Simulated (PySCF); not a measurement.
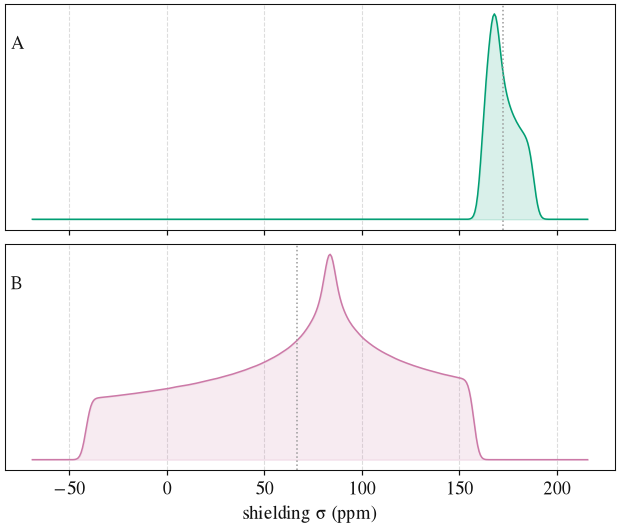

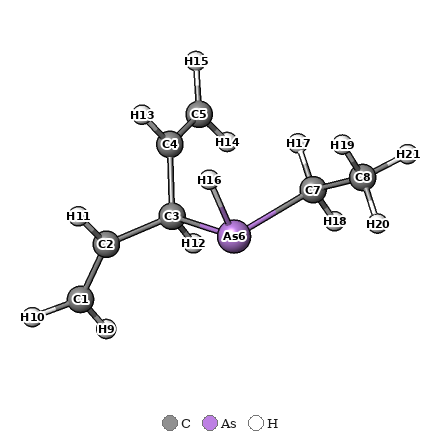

Static powder patterns (¹³C) from GIAO shielding tensors of C₇H₁₃As, SMILES C=CC(C=C)[AsH]CC, PBE0/pcSseg-1 (IEF-PCM chloroform) in PySCF 2.14.0, at a PBE0-D3(BJ)/def2-SVP geometry (no frequency check); absolute shielding, one fixed geometry of the isolated molecule without any motion, no dipolar terms. The dotted line is the isotropic value; skew is 3(σiso − σ22)/span.

The panels belong to C5 and C8. Which is which?

panel A: C8, σ11, σ22, σ33 = 161, 168, 188 ppm, isotropic 173, span 27 ppm, skew 0.50; panel B: C5, σ11, σ22, σ33 = −41, 84, 157 ppm, isotropic 67, span 199 ppm, skew −0.26.

Note: relativity, spin-orbit coupling included, is left out, which matters for As nuclei and their neighbours; one conformer of a flexible molecule.

Time and hardware: the PBE0/pcSseg-1 NMR shielding run behind this (21 atoms in its input) took 33 s of wall time on one thread of Intel Xeon 6975P-C, with a peak memory of 1.2 GiB. The host was shared with other jobs, which can slow a run.
